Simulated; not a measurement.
**CHAlBP (charge +1, doublet): density, localisation and related maps**

Input file:

```
crystal:
  periodic: [false, false, false]
  atoms:
    - symbol: C
      position_ang: [-0.236901, 0.932243, -1.279020]
    - symbol: Al
      position_ang: [-0.090313, -2.396479, -0.354741]
    - symbol: B
      position_ang: [-0.118064, -0.277805, -0.487388]
    - symbol: P
      position_ang: [-0.001939, 1.343088, 0.374825]
    - symbol: H
      position_ang: [-0.375862, 1.446369, -2.233157]
basis:
  gaussian: {orbitals: def2-TZVPD}
total_charge: 1
magnetization: {spin_polarized: true, initial_magnetization: 1}
hamiltonian: {xc: {name: PBE0}}
output: {forces: true, orbitals: {seedname: orbitals}}
```

Command:

```sh
dft run input.yaml --threads 1 --pin off --max-ram 2610MiB --events-out events.jsonl --progress --plain --runs-dir runs
```

Geometry: PBE0-D3(BJ)/def2-SVP.

The calculation used isolated molecule in a Gaussian basis; Kohn-Sham density functional theory, functional PBE0.

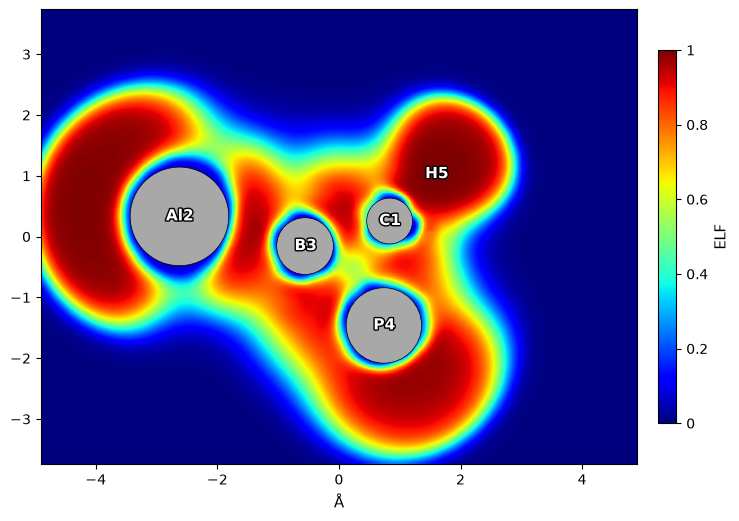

Figure 1. ELF on the molecular plane. Grey discs cover the atomic cores.

Read the bonding off the picture.

Answer. The section cuts through C, Al, B, P and H sites. C–B (1.45 Å): the ELF peaks at about 0.90 between the atoms (a covalent bond). C–P (1.72 Å): the ELF peaks at about 0.85 between the atoms, as expected for localised, covalent bonding. B–P (1.84 Å): the ELF peaks at about 0.75 between the atoms. Al–B (2.12 Å): the ELF peaks at about 0.95 between the atoms, as expected for a shared electron pair. C–H (1.09 Å): the ELF climbs to about 1 towards the hydrogen, as it does in any bond to H; an ordinary covalent bond to hydrogen. The ELF also peaks beside P4, away from the bonds: non-bonding electrons, paired or unpaired.

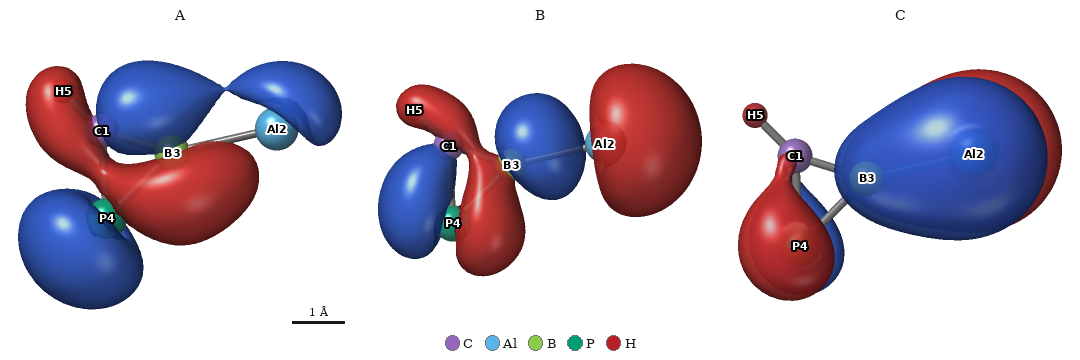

Figure 2. Three frontier orbitals at ±0.08 Å⁻³ᐟ² (red and blue are the two phases), in no order.

Order the three orbitals by energy and name them. All are α orbitals.

Answer. A is the HOMO−1 (α) (−12.40 eV). Its weight (Hirshfeld) is mainly on P4 (about 40 %), B3 (about 30 %), C1 (about 20 %) and Al2 (about 10 %); it is symmetric in the molecular plane (an in-plane orbital: σ, lone-pair or in-plane π type). B is the HOMO (α) (−11.84 eV). Its weight (Hirshfeld) is mainly on Al2 (about 50 %), B3 (about 20 %), P4 (about 20 %) and C1 (about 5 %); it is symmetric in the molecular plane (an in-plane orbital: σ, lone-pair or in-plane π type). C is the LUMO (α) (−7.84 eV). It lies mainly on Al2 (about 65 %), B3 (about 20 %) and P4 (about 15 %); it changes sign across the molecular plane (π type); π-antibonding (a node) across B3–P4.

What is the gap between the highest occupied and lowest empty α orbitals?

Answer. 4.00 eV between the orbital energies.

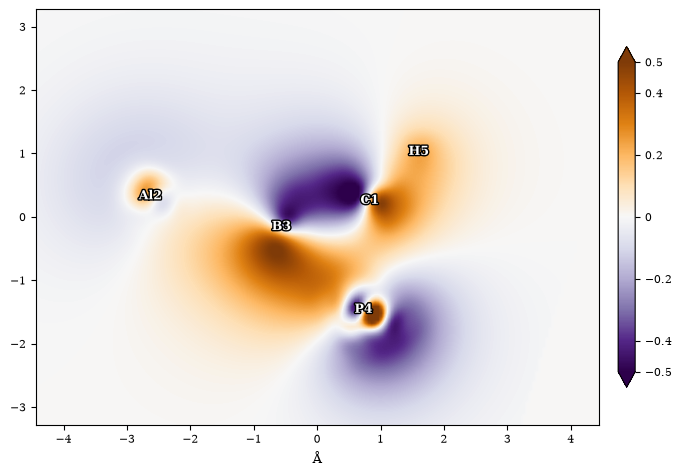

Figure 3. The HOMO−1 (α) on the molecular plane (values in Å⁻³ᐟ²; the overall sign is arbitrary).

What is the character of this orbital?

Answer. It lies mainly on P4 (about 40 %), B3 (about 30 %), C1 (about 20 %) and Al2 (about 10 %); it is symmetric in the molecular plane (an in-plane orbital: σ, lone-pair or in-plane π type). Its energy is −12.40 eV.

The run behind this (5 atoms in its input) took 6.3 s of wall time on one thread of Intel Xeon 6975P-C (Granite Rapids). The host was shared, so the time is rough. The program was a development build.
